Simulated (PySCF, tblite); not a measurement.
# C₆H₁₄BP: geometry, infrared bands and NMR shifts, part 2 of 2

tblite 0.8.0 and PySCF 2.14.0. Atoms count from 0.

**4. Shielding tensors: PBE0/pcSseg-1**

Job settings and geometry (Å):

```
{"job": {"kind": "nmr", "xc": "PBE0", "basis": "pcSseg-1"}, "charge": 0, "multiplicity": 1}
B     -2.781355    -0.104660    -1.140823
P     -1.542162    -0.054673     0.361283
C     -0.186119    -1.314174     0.585469
C      1.197180    -0.686878     0.465764
C      1.408070    -0.078090    -0.916677
C      2.738252     0.655351    -1.024242
C     -1.855648     0.629781     2.016461
C     -1.032655     1.398071     1.326432
H     -2.081394    -0.015170    -2.098717
H     -3.498825     0.823297    -0.959851
H     -3.308878    -1.166702    -1.046094
H     -0.312263    -1.802597     1.555263
H     -0.331342    -2.064245    -0.196340
H      1.962034    -1.444609     0.655909
H      1.305588     0.091740     1.226875
H      0.586965     0.617468    -1.122468
H      1.363837    -0.868422    -1.669119
H      2.786176     1.471698    -0.306635
H      3.565063    -0.023194    -0.824434
H      2.867575     1.068341    -2.021389
H     -2.361861     0.563202     2.956357
H     -0.498647     2.323849     1.374559
```

Method: GIAO PBE0/pcSseg-1 NMR shielding, non-relativistic, gas phase.

What it wrote:

```text
coarse grid: 17912 points
cycle   1  E = -602.5441821342  dE =  8.289e-01  |g| = 5.085e-01  |ddm| = 4.065e+00
cycle   2  E = -602.5511021378  dE = -6.920e-03  |g| = 4.971e-01  |ddm| = 1.187e+00
cycle   3  E = -602.6242899918  dE = -7.319e-02  |g| = 5.295e-02  |ddm| = 5.821e-01
cycle   4  E = -602.6248601421  dE = -5.702e-04  |g| = 2.475e-02  |ddm| = 8.235e-02
cycle   5  E = -602.6249936128  dE = -1.335e-04  |g| = 1.126e-02  |ddm| = 3.084e-02
cycle   6  E = -602.6250252017  dE = -3.159e-05  |g| = 2.220e-03  |ddm| = 1.060e-02
cycle   7  E = -602.6250264402  dE = -1.239e-06  |g| = 5.210e-04  |ddm| = 2.480e-03
final grid: 165592 points
cycle   8  E = -602.6748678692  dE = -5.642e-05  |g| = 9.702e-03  |ddm| = 4.528e-02
cycle   9  E = -602.6748617248  dE =  6.144e-06  |g| = 1.098e-02  |ddm| = 1.891e-02
cycle  10  E = -602.6748928209  dE = -3.110e-05  |g| = 1.090e-03  |ddm| = 1.066e-02
cycle  11  E = -602.6748931674  dE = -3.465e-07  |g| = 2.856e-04  |ddm| = 1.672e-03
cycle  12  E = -602.6748931845  dE = -1.717e-08  |g| = 1.434e-04  |ddm| = 3.549e-04
cycle  13  E = -602.6748931897  dE = -5.155e-09  |g| = 3.369e-05  |ddm| = 1.473e-04
cycle  14  E = -602.6748931900  dE = -2.888e-10  |g| = 1.028e-05  |ddm| = 4.586e-05
converged SCF energy = -602.6748931900

GIAO shielding tensors (ppm)
atom      isotropic    diamagn.    paramagn.     s11        s22        s33       span
  0 B      143.825     188.778     -44.953    126.414    138.394    166.668     40.254
  1 P      455.941     965.281    -509.340    196.618    242.439    928.766    732.148
  2 C      150.381     254.362    -103.981    137.322    143.160    170.662     33.340
  3 C      157.953     251.428     -93.475    143.599    153.933    176.327     32.728
  4 C      159.073     250.353     -91.279    146.910    159.314    170.996     24.086
  5 C      170.045     245.348     -75.303    158.272    163.646    188.218     29.947
  6 C       41.931     265.992    -224.061   -102.728     44.999    183.522    286.250
  7 C       43.987     258.670    -214.683   -105.537     51.887    185.611    291.148
  8 H       30.285      29.248       1.037     26.592     30.291     33.972      7.380
  9 H       31.369      28.678       2.691     27.488     28.748     37.872     10.384
 10 H       30.158      28.405       1.753     27.006     28.856     34.614      7.608
 11 H       30.376      31.867      -1.491     24.543     29.585     36.999     12.456
 12 H       29.980      32.922      -2.942     26.201     29.203     34.537      8.336
 13 H       30.252      32.318      -2.066     24.869     28.937     36.950     12.080
 14 H       30.878      34.549      -3.671     26.864     31.514     34.256      7.392
 15 H       29.835      34.258      -4.422     24.622     30.131     34.752     10.130
 16 H       30.325      32.613      -2.288     25.309     30.374     35.293      9.985
 17 H       30.854      30.108       0.746     26.179     29.687     36.696     10.517
 18 H       30.737      28.424       2.313     26.380     28.528     37.304     10.924
 19 H       30.331      28.044       2.288     25.604     27.577     37.812     12.208
 20 H       23.031      33.338     -10.306     20.245     24.164     24.686      4.441
 21 H       22.878      33.166     -10.288     19.279     23.608     25.748      6.469
```

Wall time 72 s (1 thread of Intel Xeon Platinum 8259CL at 2.50GHz, shared host); peak memory 1 GiB.

The references, computed at this level on geometries of the same kind, shield at (ppm): ¹H TMS 31.72, ¹³C TMS 186.9, ³¹P H3PO4 318.4, ¹¹B BF3·OEt2 100.1. Their shielding less the atom's gives the shift. The references are single molecules in the gas phase, so shifts against H2O, NH3, PH3, H3PO4 or CFCl3 are not on the usual liquid scales and can be off by tens of ppm. Atoms listed in one row are averaged.

```
        atoms                                        environment  σ (ppm)  δ (ppm)  δ scaled to CDCl3
       C6, C7                                          alkene CH     43.0    144.0              138.6
           C2                                sp3 CH2 bonded to P    150.4     36.5               33.8
           C3                                            sp3 CH2    158.0     29.0               26.4
           C4                                            sp3 CH2    159.1     27.9               25.3
           C5                                      methyl carbon    170.0     16.9               14.6
     H20, H21                           hydrogen on an alkene CH    22.95     8.76               8.37
     H15, H16                             hydrogen on an sp3 CH2    30.08     1.64               1.65
     H11, H12                 hydrogen on an sp3 CH2 bonded to P    30.18     1.54               1.56
     H13, H14                             hydrogen on an sp3 CH2    30.57     1.15               1.19
  H8, H9, H10                    hydrogen on a boron bonded to P    30.60     1.11                  –
H17, H18, H19                        hydrogen on a methyl carbon    30.64     1.08               1.12
           B0                             boron bonded to P, 3 H    143.8    -43.8                  –
           P1  phosphorus bonded to 3 C, B, in a 3-membered ring    455.9   -137.6                  –
```

The scaled column applies a straight-line fit of computed shieldings to shifts measured in CDCl3 (root-mean-square error 0.16 ppm for H, 1.9 ppm for C).

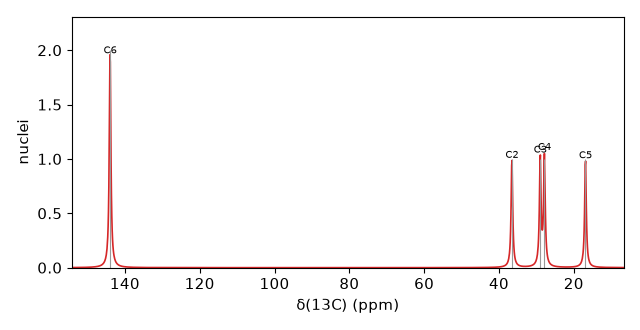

¹³C lines at the computed shifts, without couplings. Lines are broadened to a width of 0.51 ppm (Lorentzian).

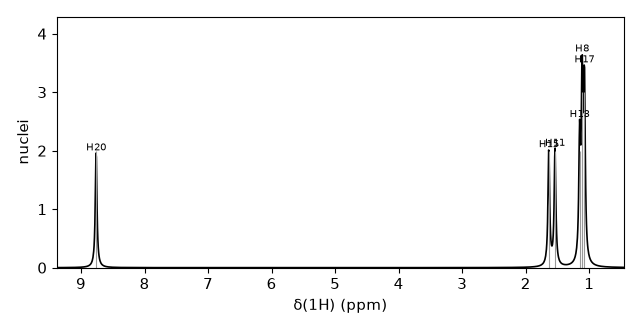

¹H lines at the computed shifts, without couplings. Lines are broadened to a width of 0.03 ppm (Lorentzian).

Charges from the same density, by scheme (e):

```
 atoms  Mulliken    IAO  Hirshfeld  ESP fit
    B0     -0.14  -0.66      -0.15    -0.21
    P1      0.35   0.96       0.35     0.38
    C2     -0.36  -0.46      -0.10    -0.28
    C3     -0.25  -0.24      -0.07    -0.06
    C4     -0.30  -0.25      -0.07     0.26
    C5     -0.26  -0.42      -0.12    -0.50
C6, C7     -0.18  -0.31      -0.06    -0.21
```

IAO charges:

B0 -0.66; P1 0.96; C2 -0.46; C3 -0.24; C4 -0.25; C5 -0.42; C6 -0.30; C7 -0.31; H8 0.01; H9 0.02; H10 0.02; H11 0.16; H12 0.16; H13 0.14; H14 0.13; H15 0.13; H16 0.14; H17 0.13; H18 0.14; H19 0.15; H20 0.18; H21 0.18

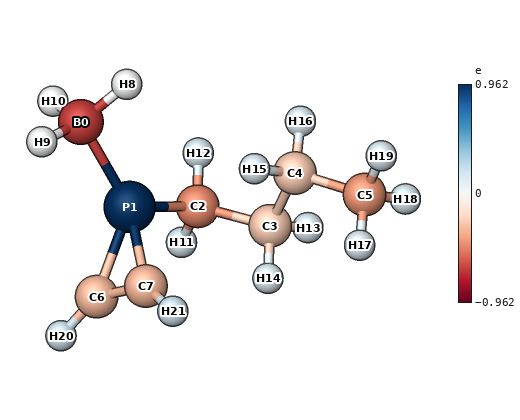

IAO charges, as colours on the atoms.

Mayer bond orders: B0–P1 0.78, P1–C2 0.91, C2–C3 1.04, C3–C4 1.02, C4–C5 1.07, P1–C6 0.94, C6–C7 1.65, C7–P1 0.94.

Ring of atoms P1, C6, C7: NICS(0) -22.6, NICS(1) -8.7, NICS(1)zz -16.6 ppm (means of both faces).

The two faces differ (NICS(1)zz -14.1 and -19.2 ppm).

In rings of three or four atoms NICS is ruled by the nearby σ bonds, so it says little on aromaticity.

The fields below are evaluated on a grid from the run's orbitals.

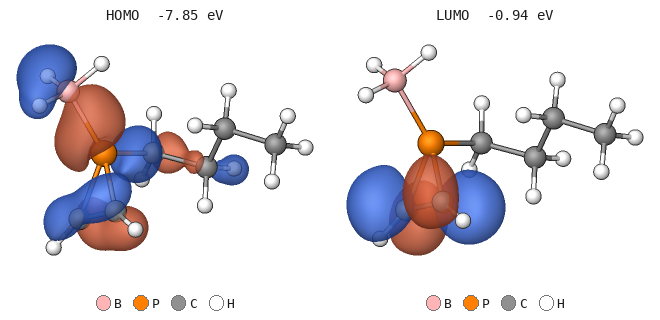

Frontier orbitals at PBE0/pcSseg-1; each surface holds 70 % of the orbital's density, blue and red mark the sign.

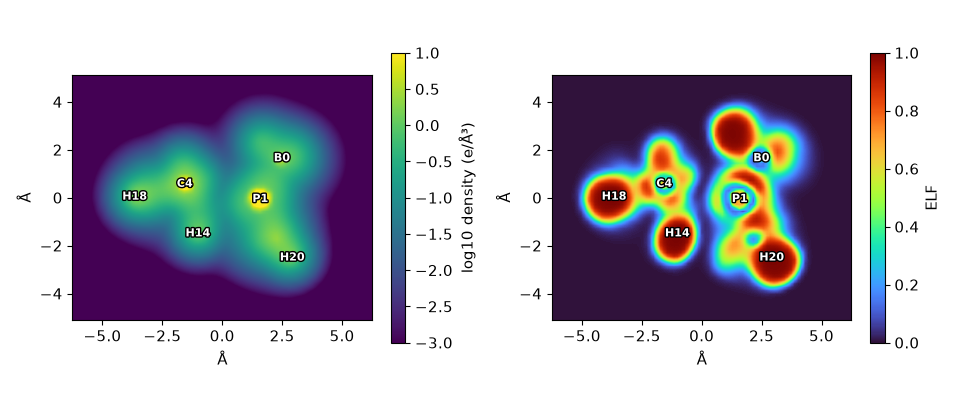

Density (left) and ELF (right) in a plane through or near 6 of the atoms.

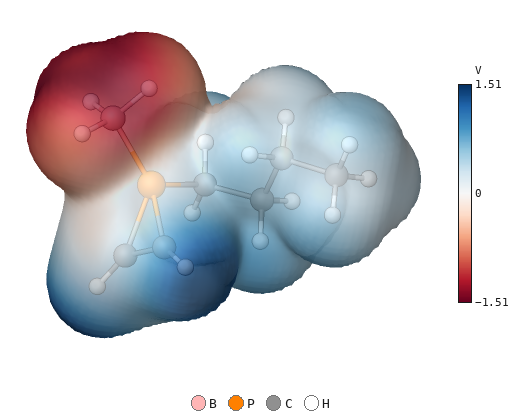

Electrostatic potential on the surface of density 0.002 e/bohr³; red is low, blue high. It runs from -1.44 to 1.51 V.

**5. Results**

The summary covers parts 1 to 2.

| quantity | value |
| --- | --- |
| strongest single infrared mode (GFN2-xTB) | 1068 cm⁻¹, 220 km/mol |
| zero-point energy (GFN2-xTB) | 113.5 kcal/mol |
| ¹³C shifts against TMS (PBE0/pcSseg-1, means over atoms taken as alike) | 144.0, 36.5, 29.0, 27.9, 16.9 ppm |
| ¹H shifts against TMS (PBE0/pcSseg-1, means over atoms taken as alike) | 8.76, 1.64, 1.54, 1.15, 1.11, 1.08 ppm |
| ¹¹B shifts against BF3·OEt2 (PBE0/pcSseg-1) | -43.8 ppm |
| ³¹P shifts against H3PO4 (PBE0/pcSseg-1) | -137.6 ppm |
| surface potential, least and greatest | -1.44 V and 1.51 V |

In words: Relaxing lowered the energy by 0.951 eV in 272 steps; the close pair that moved most is P1–C2, from 1.791 to 1.864 Å. All 60 modes are real, so the xTB geometry is a minimum. The strongest single mode, at 1068 cm⁻¹, moves mainly H9, H8 and H10. Unscaled tight-binding wavenumbers are off by several per cent, some by more. Its intensities can rank the bands wrongly. C6, C7 (mean) (alkene CH) lies farthest downfield among carbon, at 144.0 ppm; as expected for a trigonal carbon in a double bond. At PBE0/pcSseg-1: The largest span, 732 ppm, is at P1, where the paramagnetic term is -509 ppm. At PBE0/pcSseg-1, counted by nearest atom on the grid, the HOMO lies on P1 18 %; B0 14 %, the LUMO on C6, C7 about 34 % each; H20, H21 about 10 % each.
